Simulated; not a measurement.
# Single-point calculation, with input and output: Al$_{3}$GaSb$_{4}$

The run: single-point calculation of Al$_{3}$GaSb$_{4}$ (P-43m, 8 atoms in the cell). Method and program: DFT LDA, scalar-relativistic, plane waves, PAW, no spin polarisation.

Figures and captions count atoms from 1; the log counts them from 0 in places.

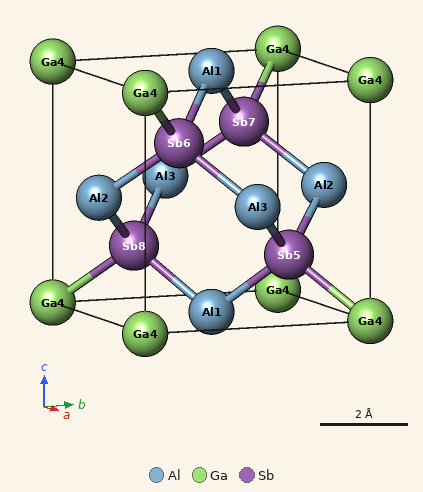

Figure 1. The structure (ball-and-stick view of the cell of the calculation, seen slightly off an axis; atoms are numbered from 1 in the order of the input). An atom can appear more than once, as a periodic image.

Key numbers:

| quantity | value |
| --- | --- |
| outcome | converged |
| space group (tolerance 0.01 Å) | P-43m (215) |
| electrons treated | 82 |
| free energy | −30587.3592 eV |
| Fermi energy | 9.598 eV |
| gap on the k-point mesh | 0.34 eV |
| pressure | 21.37 GPa |
| largest force (length of the vector) | 1.062 eV/Å |
| hardware | 4 threads of Arm Neoverse V1, 24 GiB of memory available, shared host |
| wall time | 2.6 s (CPU time 9.4 s) |
| peak memory | 0.49 GiB |

Notes:

The cell is under a pressure of 21 GPa at this level, so it is not at its equilibrium volume.

Input file:
```yaml
crystal:
  lattice:
    - [5.6468910971, 0.0, 0.0]
    - [0.0, 5.6468910971, 0.0]
    - [0.0, 0.0, 5.6468910971]
  atoms:
    - { symbol: Al, position: [0.5, 0.5, 0.0] }
    - { symbol: Al, position: [0.5, 0.0, 0.5] }
    - { symbol: Al, position: [0.0, 0.5, 0.5] }
    - { symbol: Ga, position: [0.0, 0.0, 0.0] }
    - { symbol: Sb, position: [0.74416343, 0.74416343, 0.25583657] }
    - { symbol: Sb, position: [0.74416343, 0.25583657, 0.74416343] }
    - { symbol: Sb, position: [0.25583657, 0.74416343, 0.74416343] }
    - { symbol: Sb, position: [0.25583657, 0.25583657, 0.25583657] }
basis:
  ecutwfc: 420
kpoints:
  mp_grid: { grid: [4, 4, 4] }
hamiltonian:
  xc: lda
scf:
  occupations: { method: gaussian, width: 0.1 }
output:
  forces: true
  stress: true
  eigenvalues: true
```

Launched with:
```bash
dft run input.yaml --threads 4 --pin off --max-ram 12288MiB --backend cpu --events-out ev --progress --plain --runs-dir out
```

What the program printed:
```
Engine: dft, aarch64-unknown-linux-gnu
Pseudopotentials: kind: paw
Pseudopotential: Al, paw, valence charge 3, recommended cutoff 420 eV (normal), Al.paw
Pseudopotential: Ga, paw, valence charge 13, recommended cutoff 420 eV (normal), Ga.paw
Pseudopotential: Sb, paw, valence charge 15, recommended cutoff 420 eV (normal), Sb.paw
Functional definition: SPW92
  exchange = slater_x
  correlation = pw_c
Crystal: 8 atoms, lattice volume = 180.065 Å³
Basis set: ecut = 420 eV, 3575 PW (Γ)
Bands: 50, of which v1, the nominal top of the filled ones, is band 41 counted from 1 (40 counted from 0)
Symmetry: 24 space group operations
Space group: P-43m (ITA 215), of the structure as read, at distance tolerance 5.6e-5 Å
k-points: 10 of 64 (time reversal used)
Non-local potential: Al, projectors of the file, l = 0: 2, l = 1: 2, l = 2: 1
Non-local potential: Ga, projectors of the file, l = 0: 2, l = 1: 2, l = 2: 3, l = 3: 1
Non-local potential: Sb, projectors of the file, l = 0: 2, l = 1: 2, l = 2: 2, l = 3: 2
PAW form: soft (Blöchl's): semilocal exchange-correlation on the pseudo side does not see the compensation charge
PAW frozen core: Al, regenerated for the run's functional, and the local potential with it (the file was generated under x = pbe(κ = 0.804, μ = 0.2195149727645171), c = pbe(β = 0.06672455060314922))
PAW frozen core: Ga, regenerated for the run's functional, and the local potential with it (the file was generated under x = pbe(κ = 0.804, μ = 0.2195149727645171), c = pbe(β = 0.06672455060314922))
PAW frozen core: Sb, regenerated for the run's functional, and the local potential with it (the file was generated under x = pbe(κ = 0.804, μ = 0.2195149727645171), c = pbe(β = 0.06672455060314922))
PAW one-centre angular grid: Al, 110 points (default); XC on 64 Gauss nodes
PAW one-centre angular grid: Ga, 590 points (default); XC on 64 Gauss nodes
PAW one-centre angular grid: Sb, 590 points (default); XC on 64 Gauss nodes
Initial density: superposition of atomic densities (neutral atoms: chi_scale 0, normalization atom), corrected by the library's trained network
Initial wavefunctions: pseudopotential atomic-orbital guess
Functional: x = slater, c = lda
SCF iter   1: F=—  HF=-30587.367651 eV  |F-HF|=—  |Δ(HF+E_count)|=         —  Δρ=6.25e-3  dr2=2.90e-2  ethr=1.77e-3  ⟨swp⟩=9.4  Hψ=2138  notcnv=0
preconditioner: auto → Resta (q_TF=auto, 2.393 Å⁻¹)  ε∞=3.7  [insulator: Δε(μ)=0.331 eV  Ē_g=10.911 eV  σ=0.100 eV  W_gap=0.98  n_scr=32 (ndim 8)  ℏωp=17.9 eV  f_vac=0.004  D(μ)=0.04/eV (n_scr^D=0)  ε∞_Penn≈3.7]
SCF iter   2: F=—  HF=-30587.360695 eV  |F-HF|=—  |Δ(HF+E_count)|=   6.96e-3  Δρ=2.92e-3  dr2=6.19e-3  ethr=3.53e-5  ⟨swp⟩=2.9  Hψ=1082  notcnv=0
SCF iter   3: F=—  HF=-30587.359193 eV  |F-HF|=—  |Δ(HF+E_count)|=   1.50e-3  Δρ=4.56e-4  dr2=1.91e-4  ethr=7.55e-6  ⟨swp⟩=2.6  Hψ=875  notcnv=0
automatic band count: iteration 3 solves 49 bands in place of 50: the levels show a gap, and the empty bands left out lie too high to hold charge; the band table lists the bands solved (type scf.n_extra_bands for more)
SCF iter   4: F=—  HF=-30587.359162 eV  |F-HF|=—  |Δ(HF+E_count)|=   3.07e-5  Δρ=1.59e-4  dr2=3.57e-5  ethr=2.32e-7  ⟨swp⟩=2.0  Hψ=660  notcnv=0
SCF iter   5: F=—  HF=-30587.359155 eV  |F-HF|=—  |Δ(HF+E_count)|=   6.96e-6  Δρ=4.52e-5  dr2=3.84e-6  ethr=4.35e-8  ⟨swp⟩=2.0  Hψ=674  notcnv=0
SCF iter   6: F=—  HF=-30587.359155 eV  |F-HF|=—  |Δ(HF+E_count)|=   1.90e-7  Δρ=1.60e-5  dr2=5.18e-7  ethr=4.68e-9  ⟨swp⟩=2.1  Hψ=654  notcnv=0
SCF iter   7: F=-30587.359156 eV  HF=-30587.359156 eV  |F-HF|=4.26e-9  |Δ(HF+E_count)|=   9.32e-8  Δρ=2.91e-6  dr2=2.31e-8  ethr=1.22e-10  ⟨swp⟩=9.2  Hψ=1979  notcnv=0
SCF 1 converged in 7 iterations: F = -30587.359156 eV  dr2 = 2.31e-8
  greatest PAW one-centre occupation: 0.998 electrons in one spin orbital (limit 2), on the Sb atom at site 6 (counted from 0), in its partial waves of l = 2
```

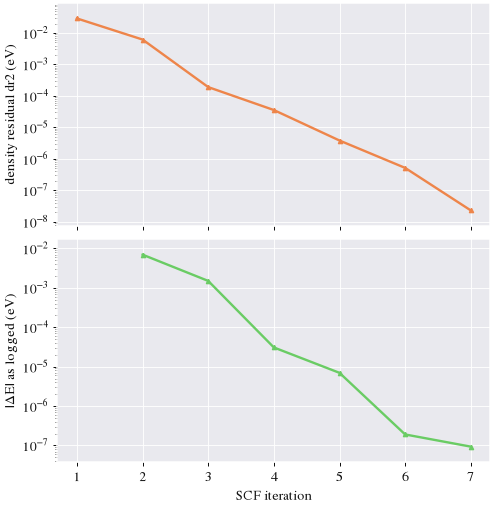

Figure 2. Convergence of the self-consistent field: density residual dr2 and size of the energy change against the SCF iteration. The residual falls at every step.

```
SCF converged after 7 iterations
Free energy (F): -30587.359156 eV
Harris-Foulkes:  -30587.359156 eV  (|F-HF|=4.26e-9)
Internal energy: -30587.358980 eV  (E = F + TS)
E sigma→0 (E₀):  -30587.359068 eV
Entropy (-TS):   -0.000176 eV (-0.022 meV/atom)
Fermi energy:    9.597694 eV
--- Per-component energies (eV) ---
  E_band       = -686.445286
  E_kinetic    = 1050.655485
  E_local      = -9207.991155  (includes V_loc(G=0)·N_el)
  E_nonlocal   = 1937.949762
  E_hartree    = 4254.073700
  E_xc         = -750.806534
  E_vxc        = -551.846229  (∫ρ·V_xc dr)
  E_paw        = -20959.555894  (= ΣΔE_a)
  E_vpaw       = -2423.366881  (= ΣTr[D̂ρ^β])
  E_aug_tail   = -0.000162  (compensation charges beyond the density's cutoff)
  E_ewald      = -6915.815105
  E_core_change = 4.130924  (= ΣΔE_core)
  E_smearing   = -0.000176  (= −TS)
  E_closure    = -0.000000  (closes the sum)
  Σ components = -30587.359156   (vs F -30587.359156, Δ=0.00e0)
--- Forces (eV/Å), atoms counted from 1 ---
  atom   1  Al    -0.00000000     0.00000000     0.00000000
  atom   2  Al    -0.00000000     0.00000000    -0.00000000
  atom   3  Al    -0.00000000     0.00000000     0.00000000
  atom   4  Ga    -0.00000000     0.00000000    -0.00000000
  atom   5  Sb     0.61314281     0.61314281    -0.61314281
  atom   6  Sb     0.61314281    -0.61314281     0.61314281
  atom   7  Sb    -0.61314281     0.61314281     0.61314281
  atom   8  Sb    -0.61314281    -0.61314281    -0.61314281
  max |Σ_I F_I| component: 5.55e-16 eV/Å
--- Stress (GPa, compression-positive) ---
       21.374062       0.000000       0.000000
        0.000000      21.374062      -0.000000
        0.000000      -0.000000      21.374062
  P = ⅓ Tr σ = 21.3741 GPa (213.741 kbar)
--- Band table (eV; the first three rows and the last of 10) ---
  k-point 0: bands = ["-19.1046", "-19.1031", "-19.1031", "-19.0949", "-19.0949", "-19.0949", "-19.0779", "-19.0779", "-19.0779", "-19.0754", "-19.0754", "-19.0754", "-19.0494", "-19.0494", "-19.0494", "-19.0430", "-19.0430", "-19.0343", "-19.0343", "-19.0343", "-5.7674", "-5.7674", "-5.7674", "-5.6965", "-5.6965", "-3.1479", "-0.1382", "-0.1382", "-0.1382", "2.1895", "2.8237", "2.8237", "6.4834", "6.4834", "6.4834", "6.4988", "6.4988", "6.4988", "9.4149", "9.4149", "9.4149", "9.7519", "10.2767", "10.2767", "10.2767", "10.8681", "10.8681", "12.6656", "12.6656"]
  k-point 1: bands = ["-19.1026", "-19.1000", "-19.0995", "-19.0962", "-19.0924", "-19.0924", "-19.0817", "-19.0797", "-19.0797", "-19.0790", "-19.0761", "-19.0761", "-19.0485", "-19.0478", "-19.0478", "-19.0438", "-19.0417", "-19.0358", "-19.0358", "-19.0355", "-5.7685", "-5.7680", "-5.7680", "-5.6963", "-5.6959", "-2.8871", "-0.9857", "-0.1024", "-0.1024", "2.5082", "2.9844", "3.8467", "5.7645", "5.8865", "6.0080", "6.0080", "6.7674", "6.7674", "8.1017", "8.7106", "8.7106", "10.2037", "10.9118", "11.3764", "11.3764", "11.7173", "11.9822", "12.0773", "13.8071"]
  k-point 2: bands = ["-19.1000", "-19.0986", "-19.0936", "-19.0916", "-19.0903", "-19.0877", "-19.0877", "-19.0849", "-19.0842", "-19.0842", "-19.0764", "-19.0764", "-19.0469", "-19.0456", "-19.0456", "-19.0451", "-19.0392", "-19.0380", "-19.0378", "-19.0378", "-5.7696", "-5.7687", "-5.7687", "-5.6961", "-5.6953", "-2.1347", "-2.1220", "-0.0653", "-0.0653", "2.7445", "3.1922", "5.1355", "5.3475", "5.6446", "5.6446", "5.7352", "6.1328", "7.4802", "7.4802", "7.6384", "7.6384", "10.7080", "11.0230", "12.4411", "12.5229", "13.4955", "13.4955", "14.2004", "14.5385"]
  k-point 9: bands = ["-19.0938", "-19.0928", "-19.0928", "-19.0928", "-19.0884", "-19.0884", "-19.0884", "-19.0874", "-19.0874", "-19.0846", "-19.0846", "-19.0846", "-19.0413", "-19.0413", "-19.0413", "-19.0407", "-19.0407", "-19.0407", "-19.0397", "-19.0397", "-5.7724", "-5.7724", "-5.7724", "-5.6942", "-5.6942", "-1.2440", "-1.0216", "-1.0216", "-1.0216", "2.1096", "2.7042", "2.7042", "2.7042", "8.1538", "8.1538", "8.2144", "8.2144", "8.2144", "8.3965", "8.3965", "8.3965", "10.4011", "11.5593", "11.5593", "11.5593", "13.0919", "13.0919", "13.0919", "13.1360"]
```

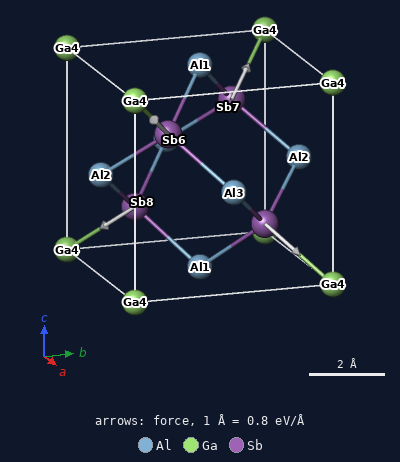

Figure 3. Forces on the atoms as white arrows (ball-and-stick view of the cell of the calculation, seen slightly off an axis; atoms are numbered from 1 in the order of the input). The largest act on all 4 Sb atoms (1.06 eV/Å). The geometry is not a stationary point of this energy.

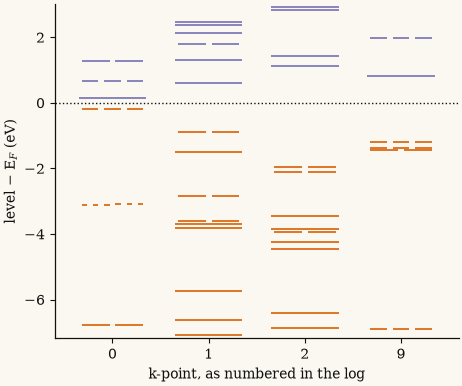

Figure 4. Kohn–Sham levels near the Fermi level (dotted) at the few k-points that the log prints; levels within 0.02 eV of each other stand side by side. Among these points the highest filled and lowest empty levels are 0.34 eV apart, which is the gap on the mesh.
